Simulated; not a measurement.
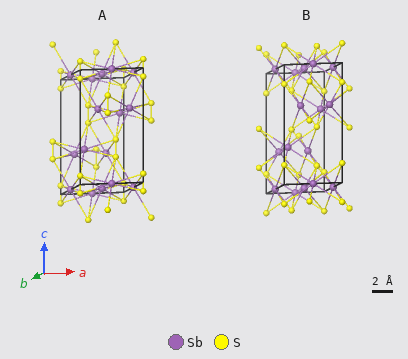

Two geometries of crystalline Sb$_{3}$S$_{2}$ (a generated structure, set up in R-3m) (coarse preliminary run), drawn at one scale. One is the start of a relaxation, the other its converged end. Style: ball-and-stick. Shown: the conventional cell (3 times the calculation's cell), from a free direction. Lengths and directions refer to the drawn axes.

Computed with DFT PBE, scalar-relativistic, plane waves, PAW. (plane-wave cutoff 420 eV; k-point mesh 3 × 3 × 3; occupations gaussian; smearing width 0.1 eV; no spin polarisation; cell and atoms relaxed; force threshold 0.04 eV/Å; at most 70 steps)

> Which geometry has the lower energy?

Structure B is the relaxed one. Over 10 accepted moves (11 points after the start) the energy falls by 419 meV per atom. The largest force component goes from 4.5 to 0.03 eV/Å. The pressure goes from −1.84 to 0.29 GPa. At 1 point the geometry stayed and the basis and grid were re-selected for the new cell (energy shift of 0.5 meV per atom at most each time). The largest moves relative to the cell, 1.08 Å, are those of S atoms. Sb stays in place. Cell: a = b 6.633 → 6.095 Å (−8.1 %), c 11.932 → 12.479 Å (+4.6 %). Volume −11.7 %. Among the contacts that change: S–S 1.819 → 4.059 Å, S–Sb 3.616 → 2.763 Å, S–Sb 3.439 → 3.662 Å. Near contacts open, among them: S–S (1.82 → 4.06 Å). The space group stays R-3m (No. 166). The run took 30 s on 1 thread of Arm Neoverse V2 (shared host), peak memory 0.38 GiB.

Limits of the set-up: the k-point mesh may be coarse for a cell with partly filled bands.
